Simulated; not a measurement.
A series of calculations on C2H7BO2

## 1. Relaxation

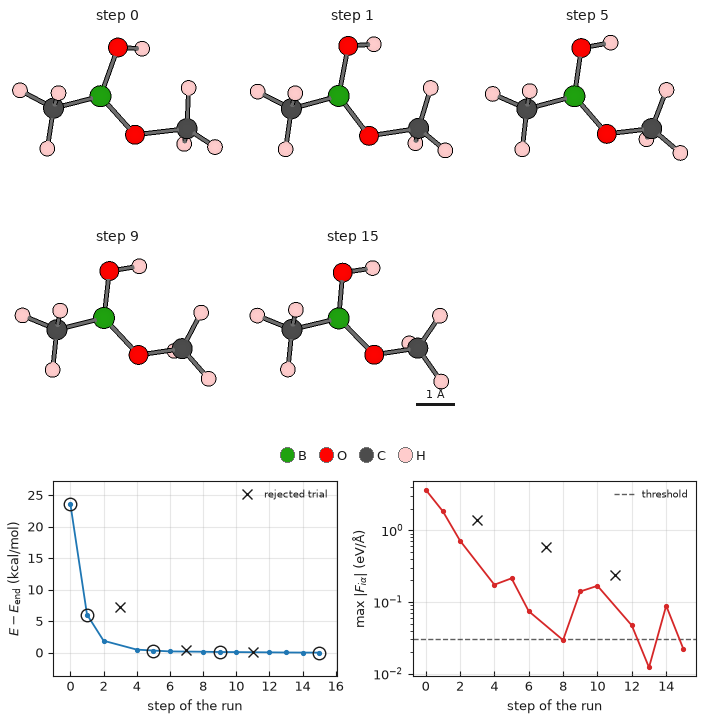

Frames of a relaxation of C$_{2}$H$_{7}$BO$_{2}$, marked on the history of the run. Style: ball-and-stick. Shown at a tilt.

The run was meant to prepare an end point of a later path (reaction) calculation, from a guessed geometry; whether the relaxed structure still is that end point isn't judged here.

These are results of RKS B3LYP-D4/def2-SVP, not measurements. Set-up: no spin polarisation; force threshold 0.03 eV/Å; at most 50 steps.

**What happens along the run?**

After 12 accepted moves (15 points after the start) the energy has fallen by 23.5 kcal/mol. The largest force component goes from 3.7 to 0.022 eV/Å. The line search rejected the trial steps at points 3, 7, 11 of the run, counted from 0. The forces were under the threshold at step 8 (counted from 0), but the run went on from there. The largest move after the best rigid fit is that of an H atom, 0.67 Å. Largest moves by element: H 0.67 Å, O 0.44 Å, C 0.22 Å, B 0.13 Å. Some distances before and after: C–O 1.571 → 1.408 Å, B–O 1.469 → 1.371 Å, B–O 1.434 → 1.369 Å, B–C 1.553 → 1.574 Å. Bond angles that change, for instance: O–C–H 97.0° → 112.2°, O–B–O 110.6° → 122.3°, O–B–C 126.2° → 119.0°. Among other motions, torsion angles change about C–O by about 55°. The run took 45 s on 2 threads of Intel(R) Xeon(R) Platinum 8488C (Sapphire Rapids), on a shared host, peak memory 0.24 GiB. From step 0 to 1: an H atom moves most (0.19 Å), energy −17.5 kcal/mol. From step 1 to 5: an H atom moves most (0.15 Å), energy −5.71 kcal/mol. From step 5 to 9: H atoms move most (0.26 Å), energy −0.23 kcal/mol. From step 9 to 15: H atoms move most (0.21 Å), energy −0.10 kcal/mol.

## 2. Relaxation

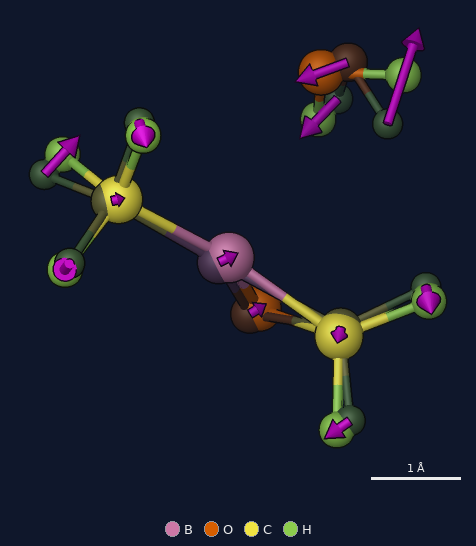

A relaxation of C₂H₇BO₂. The starting structure is drawn faded, the final one solid; purple arrows show the displacements, magnified 2 times. The two geometries are superimposed by the best rigid fit.

The picture is a ball-and-stick view, seen at a tilt.

The run was meant to prepare an end point of a later path (reaction) calculation, from a guessed geometry; whether the relaxed structure still is that end point isn't judged here.

The calculation used an electronic-structure code, RKS B3LYP-D4/def2-SVP. Settings: no spin polarisation; force threshold 0.03 eV/Å; at most 50 steps.

Q: What happened in the run?

A: The atom that moves furthest after the best rigid fit is an H atom (0.62 Å). By element the largest moves are H 0.62 Å, O 0.33 Å, B 0.13 Å, C 0.10 Å. Near-neighbour distances that change, for instance: B–C 1.569 → 1.529 Å, B–O 1.338 → 1.351 Å, C–O 1.507 → 1.500 Å. Among the angles between lasting bonds that change: O–B–C 140.5° → 138.0°, B–C–H 125.5° → 123.1°, B–O–C 66.6° → 64.6°. Over 11 accepted moves (15 points after the start) the energy falls by 2.77 kcal/mol. The largest force component goes from 0.79 to 0.029 eV/Å. The line search rejected the trial steps at points 1, 6, 9, 13 of the run, counted from 0.

## 3. Path

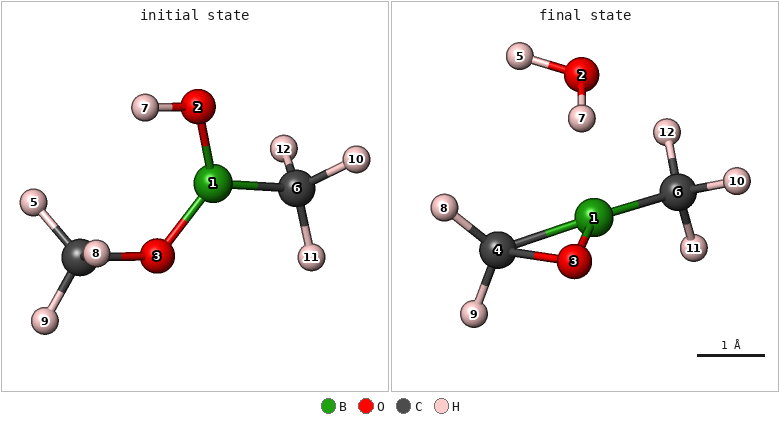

The two relaxed end points of a path for C2H7BO2. A ball-and-stick model, seen from a free direction.

These are results of RKS B3LYP-D4/def2-SVP, not measurements.

Run with 7 movable images; climbing image; force threshold 0.03 eV/Å; iteration limit 60.

Start:
```xyz
12

B    -0.0977    0.1263   -0.5141
O     1.1319   -0.0634   -1.0865
O    -0.3327   -0.1182    0.8148
C     0.6639   -0.5717    1.6994
H     1.5370    0.1076    1.7305
C    -1.2797    0.6595   -1.4055
H     1.8152   -0.3725   -0.4799
H     1.0186   -1.5860    1.4384
H     0.2387   -0.6148    2.7127
H    -1.2984    0.1630   -2.3890
H    -2.2577    0.5330   -0.9182
H    -1.1390    1.7374   -1.6025
```

End:
```xyz
12

B    -0.4503   -0.1522    0.1023
O     1.8079    0.2484   -0.7636
O    -0.1205   -1.4363    0.3600
C    -0.0788   -0.5115    1.5409
H     2.3609    0.5177   -0.0175
C    -1.1936    0.6491   -0.9978
H     1.7700   -0.7177   -0.6838
H     0.9315   -0.3810    1.9497
H    -0.8284   -0.7646    2.3012
H    -1.0708    0.1943   -1.9930
H    -2.2729    0.6588   -0.7579
H    -0.8550    1.6950   -1.0404
```

Q: Predict the minimum-energy path and its barrier.

A: The highest point, image 6, lies 3.59 eV above the start and 0.73 eV above the end; the end is at +2.86 eV relative to the start. Breaking: B1–O2 (1.37 → 1.61 at the top → 2.45 Å), C4–H5 (1.11 → 1.54 at the top → 3.07 Å). Forming: B1–C4 (2.44 → 1.67 at the top → 1.53 Å), O2–H5 (2.85 → 1.20 at the top → 0.97 Å). The band is converged. At the top, the vibrational analysis gives one imaginary mode (1446i cm⁻¹), as a transition state must have.

Energies of the converged images:

```csv
image,path (Å),E (eV)
0,0.00,0.000
1,1.21,0.002
2,2.43,0.000
3,3.64,0.001
4,4.85,0.174
5,6.06,0.548
6,7.28,3.589
7,9.58,2.870
8,11.89,2.857
```

The geometry at the top of the path:

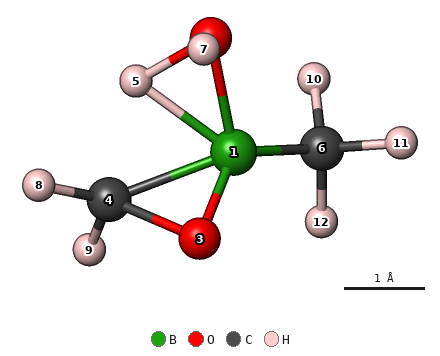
